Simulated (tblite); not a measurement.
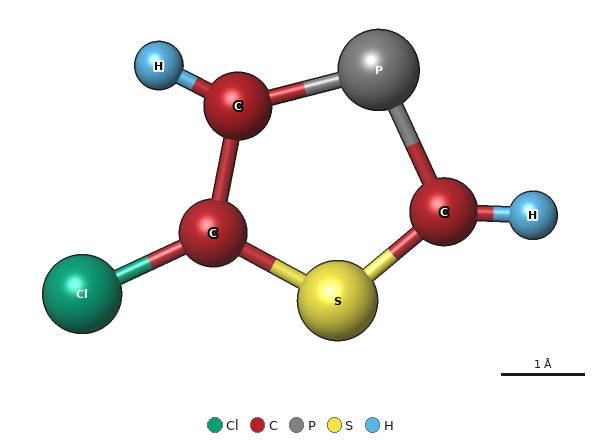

*The structure as given in the input (ball-and-stick view, seen on its broad side).*

Geometry relaxation, with input and output: C₃H₂ClPS

System: C₃H₂ClPS.
Method: GFN2-xTB geometry optimisation, gas phase (tblite 0.8.0).

Input:
```
{"job": {"kind": "relax", "xc": "GFN2-xTB", "basis": "xTB"}, "charge": 0, "multiplicity": 1}
Cl    -2.522500    -1.454200    -0.071500
C     -0.989400    -0.618000    -0.040800
C     -0.785900     0.936200     0.039600
P      0.884300     1.477000     0.054900
C      1.775500    -0.189700     0.002500
S      0.560700    -1.343600    -0.060200
H     -1.768100     1.367100     0.048000
H      2.854300    -0.165400     0.003000
```

The first line tells a small driver script what to run in tblite; the rest is the geometry in Å.

Run as:
```bash
OMP_NUM_THREADS=1 python <driver script> task.json out
```

The program's output:
```
step      E/eV     max force
  0    -480.36164    5.339
  1    -481.44568    2.956
  2    -481.56702    6.845
  3    -481.90907    1.454
  4    -482.00058    1.096
  5    -482.15942    0.561
  6    -482.16739    0.303
  7    -482.17152    0.130
  8    -482.17292    0.128
  9    -482.17427    0.093
 10    -482.17464    0.064
 11    -482.17488    0.044
 12    -482.17514    0.052
 13    -482.17544    0.054
 14    -482.17562    0.033
 15    -482.17569    0.018
 16    -482.17570    0.010
```

Trajectory as extended XYZ (Å, eV, eV/Å), 17 frames, from step=0 to step=16:
```
8
Properties=species:S:1:pos:R:3:forces:R:3 step=0 energy=-480.36164
Cl   -2.5225   -1.4542   -0.0715    1.2620   0.5360   0.0180
C    -0.9894   -0.6180   -0.0408    1.6400   5.0710   0.3100
C    -0.7859    0.9362    0.0396   -0.1950  -5.2730  -0.3310
P     0.8843    1.4770    0.0549    0.2020  -1.6180   0.0020
C     1.7755   -0.1897    0.0025   -2.9850   3.9900   0.1080
S     0.5607   -1.3436   -0.0602    0.2500  -2.8520  -0.1140
H    -1.7681    1.3671    0.0480    0.4210   0.8820   0.0470
H     2.8543   -0.1654    0.0030   -0.5940  -0.7360  -0.0390
8
Properties=species:S:1:pos:R:3:forces:R:3 step=1 energy=-481.44568
Cl   -2.5044   -1.4465   -0.0713    1.4260   0.7770   0.0250
C    -0.9660   -0.5456   -0.0363    1.0420   1.8900   0.1560
C    -0.7887    0.8609    0.0349   -0.9710  -2.5130  -0.1940
P     0.8872    1.4539    0.0549    0.3690  -0.9640   0.0160
C     1.7329   -0.1327    0.0040   -1.6800   2.4320   0.0440
S     0.5643   -1.3844   -0.0619    0.2030  -1.4600  -0.0530
H    -1.7620    1.3797    0.0487    1.1000   0.3250   0.0310
H     2.8459   -0.1759    0.0024   -1.4890  -0.4860  -0.0240
8
Properties=species:S:1:pos:R:3:forces:R:3 step=2 energy=-481.56702
Cl   -2.4584   -1.4219   -0.0705    1.0640   0.5840   0.0180
C    -0.9302   -0.4744   -0.0308   -0.2810  -6.8340  -0.2770
C    -0.8180    0.7707    0.0281    0.4270   6.0410   0.2410
P     0.8988    1.4205    0.0554   -0.9490   1.7140   0.0910
C     1.6742   -0.0487    0.0056    0.4870  -1.6730  -0.0990
S     0.5710   -1.4362   -0.0638    0.2500   0.1580   0.0180
H    -1.7282    1.3920    0.0497    0.8130   0.0310   0.0110
H     2.8000   -0.1926    0.0016   -1.8100  -0.0210  -0.0030
8
Properties=species:S:1:pos:R:3:forces:R:3 step=3 energy=-481.90907
Cl   -2.4583   -1.4219   -0.0705    0.9480   0.4760   0.0140
C    -0.9369   -0.5286   -0.0334    0.4890  -0.1110   0.0360
C    -0.8097    0.8228    0.0307    0.3960  -0.7330  -0.0720
P     0.8903    1.4367    0.0560   -0.4960   0.4700   0.0490
C     1.6850   -0.0712    0.0048   -0.5790  -0.1730  -0.0440
S     0.5718   -1.4288   -0.0634    0.2850  -0.1320   0.0050
H    -1.7286    1.3910    0.0497    0.4010   0.3700   0.0220
H     2.7956   -0.1905    0.0017   -1.4440  -0.1670  -0.0100
8
Properties=species:S:1:pos:R:3:forces:R:3 step=4 energy=-482.00058
Cl   -2.4383   -1.4118   -0.0702    0.6760   0.2950   0.0080
C    -0.9265   -0.5352   -0.0328    0.4780  -0.0900   0.0260
C    -0.8053    0.8144    0.0294    0.3130  -0.4320  -0.0470
P     0.8821    1.4431    0.0569   -0.4250   0.3680   0.0390
C     1.6707   -0.0674    0.0042   -0.6720  -0.2020  -0.0390
S     0.5770   -1.4370   -0.0636    0.2760  -0.0040   0.0100
H    -1.7185    1.3980    0.0501    0.4390   0.2180   0.0130
H     2.7677   -0.1947    0.0014   -1.0850  -0.1520  -0.0090
8
Properties=species:S:1:pos:R:3:forces:R:3 step=5 energy=-482.15942
Cl   -2.3631   -1.3766   -0.0692   -0.3950  -0.3980  -0.0180
C    -0.8789   -0.5598   -0.0305    0.2830   0.1990   0.0040
C    -0.7874    0.7884    0.0249    0.1150   0.2930   0.0260
P     0.8475    1.4685    0.0606   -0.0490   0.1220   0.0070
C     1.5999   -0.0566    0.0015   -0.3370  -0.1310  -0.0120
S     0.6015   -1.4626   -0.0637    0.0490   0.1760   0.0130
H    -1.6705    1.4214    0.0516    0.2550  -0.1990  -0.0150
H     2.6602   -0.2132    0.0004    0.0790  -0.0630  -0.0040
8
Properties=species:S:1:pos:R:3:forces:R:3 step=6 energy=-482.16739
Cl   -2.3697   -1.3825   -0.0694   -0.1640  -0.2540  -0.0120
C    -0.8761   -0.5566   -0.0305    0.0690   0.0860   0.0000
C    -0.7858    0.7922    0.0253    0.1390   0.1460   0.0170
P     0.8473    1.4701    0.0606    0.0210   0.0940   0.0070
C     1.5972   -0.0592    0.0013   -0.1270   0.0050  -0.0050
S     0.6017   -1.4595   -0.0635   -0.0140   0.0710   0.0080
H    -1.6683    1.4185    0.0514    0.1530  -0.1030  -0.0110
H     2.6627   -0.2136    0.0003   -0.0770  -0.0460  -0.0040
8
Properties=species:S:1:pos:R:3:forces:R:3 step=7 energy=-482.17152
Cl   -2.3733   -1.3894   -0.0698    0.0210  -0.1220  -0.0060
C    -0.8725   -0.5540   -0.0304   -0.1110   0.0040  -0.0030
C    -0.7811    0.7955    0.0256    0.0850  -0.0080   0.0080
P     0.8468    1.4738    0.0609    0.1100   0.0690   0.0060
C     1.5918   -0.0596    0.0011    0.0160   0.0940   0.0010
S     0.6020   -1.4575   -0.0633   -0.0700   0.0080   0.0040
H    -1.6627    1.4159    0.0511    0.0430  -0.0130  -0.0060
H     2.6581   -0.2153    0.0002   -0.0930  -0.0320  -0.0040
8
Properties=species:S:1:pos:R:3:forces:R:3 step=8 energy=-482.17292
Cl   -2.3742   -1.3939   -0.0700    0.0750  -0.0680  -0.0040
C    -0.8729   -0.5530   -0.0304   -0.1270  -0.0140  -0.0020
C    -0.7782    0.7966    0.0259    0.0390  -0.0490   0.0050
P     0.8485    1.4763    0.0611    0.0970   0.0550   0.0050
C     1.5898   -0.0582    0.0010    0.0350   0.0700   0.0010
S     0.6009   -1.4566   -0.0632   -0.0670   0.0140   0.0030
H    -1.6599    1.4148    0.0509    0.0110   0.0220  -0.0040
H     2.6550   -0.2165    0.0001   -0.0630  -0.0300  -0.0040
8
Properties=species:S:1:pos:R:3:forces:R:3 step=9 energy=-482.17427
Cl   -2.3737   -1.4005   -0.0703    0.0900  -0.0220  -0.0020
C    -0.8755   -0.5522   -0.0305   -0.0740  -0.0110   0.0000
C    -0.7743    0.7970    0.0263   -0.0240  -0.0390   0.0020
P     0.8520    1.4804    0.0614    0.0290   0.0080   0.0020
C     1.5877   -0.0557    0.0009    0.0220   0.0180   0.0000
S     0.5986   -1.4550   -0.0629   -0.0380   0.0270   0.0030
H    -1.6563    1.4140    0.0506   -0.0050   0.0490  -0.0010
H     2.6505   -0.2186   -0.0001   -0.0010  -0.0300  -0.0040
8
Properties=species:S:1:pos:R:3:forces:R:3 step=10 energy=-482.17464
Cl   -2.3722   -1.4029   -0.0704    0.0590  -0.0250  -0.0020
C    -0.8774   -0.5521   -0.0305   -0.0210   0.0050   0.0020
C    -0.7736    0.7967    0.0265   -0.0330  -0.0060   0.0020
P     0.8535    1.4817    0.0616   -0.0150  -0.0110   0.0010
C     1.5873   -0.0546    0.0008    0.0130  -0.0080  -0.0010
S     0.5973   -1.4541   -0.0628   -0.0160   0.0250   0.0030
H    -1.6552    1.4146    0.0505   -0.0020   0.0490  -0.0010
H     2.6494   -0.2198   -0.0003    0.0150  -0.0290  -0.0040
8
Properties=species:S:1:pos:R:3:forces:R:3 step=11 energy=-482.17488
Cl   -2.3703   -1.4049   -0.0706    0.0230  -0.0360  -0.0030
C    -0.8789   -0.5519   -0.0305    0.0200   0.0180   0.0030
C    -0.7739    0.7965    0.0266   -0.0290   0.0250   0.0020
P     0.8540    1.4821    0.0617   -0.0370  -0.0220   0.0010
C     1.5875   -0.0542    0.0008    0.0010  -0.0160  -0.0010
S     0.5962   -1.4531   -0.0627    0.0030   0.0140   0.0020
H    -1.6548    1.4159    0.0504    0.0010   0.0440   0.0000
H     2.6492   -0.2210   -0.0004    0.0190  -0.0270  -0.0040
8
Properties=species:S:1:pos:R:3:forces:R:3 step=12 energy=-482.17514
Cl   -2.3678   -1.4076   -0.0708   -0.0110  -0.0420  -0.0030
C    -0.8802   -0.5514   -0.0304    0.0460   0.0240   0.0030
C    -0.7748    0.7968    0.0268   -0.0190   0.0440   0.0020
P     0.8539    1.4820    0.0618   -0.0420  -0.0210   0.0010
C     1.5878   -0.0539    0.0008   -0.0050  -0.0190   0.0000
S     0.5951   -1.4518   -0.0625    0.0180  -0.0030   0.0010
H    -1.6544    1.4181    0.0503   -0.0010   0.0370   0.0000
H     2.6493   -0.2228   -0.0006    0.0140  -0.0190  -0.0030
8
Properties=species:S:1:pos:R:3:forces:R:3 step=13 energy=-482.17544
Cl   -2.3647   -1.4120   -0.0711   -0.0330  -0.0380  -0.0030
C    -0.8810   -0.5502   -0.0302    0.0500   0.0190   0.0030
C    -0.7762    0.7978    0.0270   -0.0060   0.0470   0.0010
P     0.8530    1.4817    0.0620   -0.0250  -0.0120   0.0010
C     1.5882   -0.0540    0.0007   -0.0100  -0.0140   0.0000
S     0.5941   -1.4503   -0.0623    0.0270  -0.0220   0.0000
H    -1.6539    1.4218    0.0502   -0.0060   0.0270   0.0010
H     2.6496   -0.2255   -0.0010    0.0030  -0.0070  -0.0020
8
Properties=species:S:1:pos:R:3:forces:R:3 step=14 energy=-482.17562
Cl   -2.3628   -1.4157   -0.0713   -0.0260  -0.0210  -0.0020
C    -0.8809   -0.5491   -0.0300    0.0270   0.0060   0.0020
C    -0.7774    0.7991    0.0272    0.0010   0.0270  -0.0010
P     0.8521    1.4814    0.0621    0.0010   0.0000   0.0010
C     1.5883   -0.0542    0.0007   -0.0070  -0.0080   0.0010
S     0.5937   -1.4496   -0.0621    0.0210  -0.0260   0.0000
H    -1.6537    1.4250    0.0501   -0.0100   0.0170   0.0010
H     2.6497   -0.2275   -0.0013   -0.0060   0.0050  -0.0020
8
Properties=species:S:1:pos:R:3:forces:R:3 step=15 energy=-482.17569
Cl   -2.3625   -1.4172   -0.0714   -0.0080  -0.0070  -0.0010
C    -0.8804   -0.5487   -0.0299    0.0040  -0.0020   0.0010
C    -0.7778    0.7999    0.0273    0.0010   0.0060  -0.0010
P     0.8518    1.4813    0.0622    0.0120   0.0030   0.0010
C     1.5882   -0.0544    0.0007   -0.0040  -0.0030   0.0010
S     0.5940   -1.4498   -0.0621    0.0080  -0.0160   0.0000
H    -1.6537    1.4265    0.0501   -0.0080   0.0090   0.0010
H     2.6495   -0.2281   -0.0014   -0.0060   0.0090  -0.0010
8
Properties=species:S:1:pos:R:3:forces:R:3 step=16 energy=-482.17570
Cl   -2.3627   -1.4174   -0.0715    0.0010  -0.0010  -0.0010
C    -0.8801   -0.5486   -0.0299   -0.0040  -0.0020   0.0010
C    -0.7778    0.8001    0.0272    0.0000  -0.0010  -0.0010
P     0.8520    1.4813    0.0622    0.0100   0.0010   0.0010
C     1.5880   -0.0545    0.0007   -0.0010  -0.0030   0.0010
S     0.5943   -1.4503   -0.0621    0.0000  -0.0060   0.0000
H    -1.6539    1.4268    0.0501   -0.0030   0.0050   0.0000
H     2.6493   -0.2280   -0.0015   -0.0030   0.0080  -0.0010
```

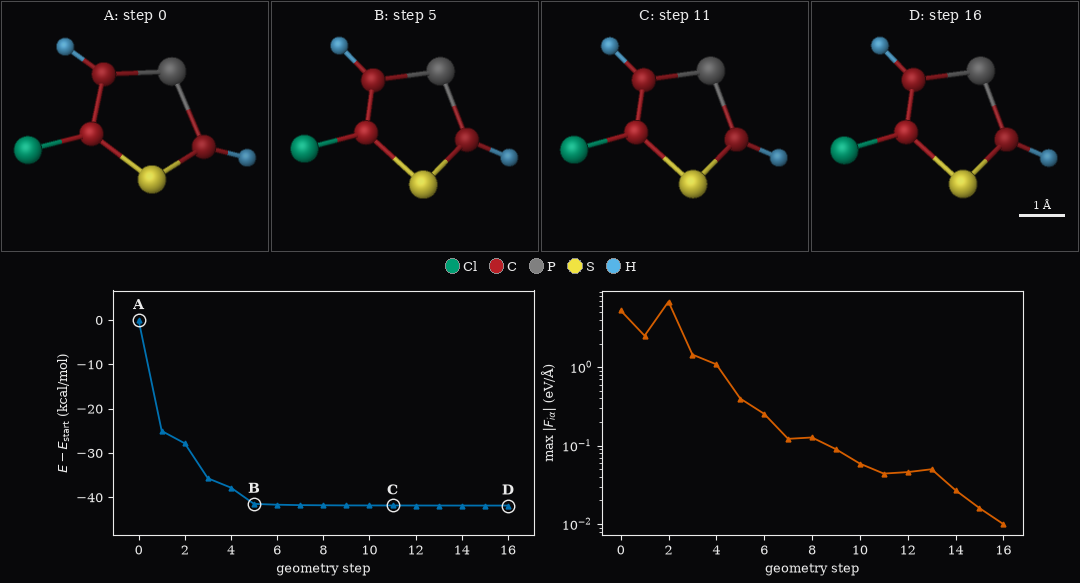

*Frames of the relaxation (ball-and-stick view, seen at a tilt) above the curves, on which the letters mark them (steps are counted from 0).*

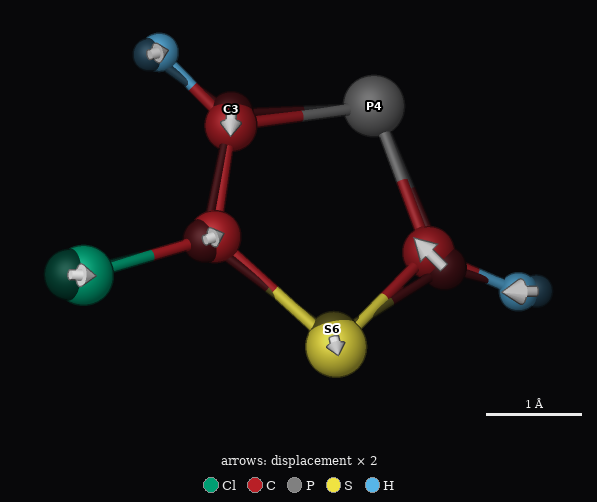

*Start (faint) and end (solid) with the displacements as white arrows, magnified 2 times (ball-and-stick view, seen at a tilt). The two geometries are laid on each other by the best rigid fit.*

The energy falls by 41.8 kcal/mol in 16 geometry steps. Largest force component: 5.3 eV/Å at the start, 0.01 eV/Å at the end. The largest move after the best rigid fit is that of C5, 0.23 Å. By element the largest moves are C 0.23 Å, H 0.21 Å, Cl 0.16 Å, S 0.11 Å, P 0.03 Å. Among the contacts that change: C2–C3 1.570 → 1.354 Å, P4–C5 1.891 → 1.704 Å, C5–S6 1.677 → 1.715 Å, Cl1–C2 1.747 → 1.719 Å. Among the angles that change: S6–C5–H8 137.7° → 116.1°, C2–S6–C5 111.3° → 94.0°, P4–C3–H7 138.4° → 121.7°. (Atoms are counted from 1 in the order of the input.)

Results in brief:

| quantity | value |
| --- | --- |
| outcome | converged |
| total energy | −482.1757 eV |
| hardware | 1 CPU thread, shared host |
| peak memory | 0.18 GiB |

The GFN2-xTB geometry optimisation behind this (8 atoms in its input) took 0.11 s of wall time on one thread of Intel Xeon Platinum 8488C. The machine was shared with other jobs.
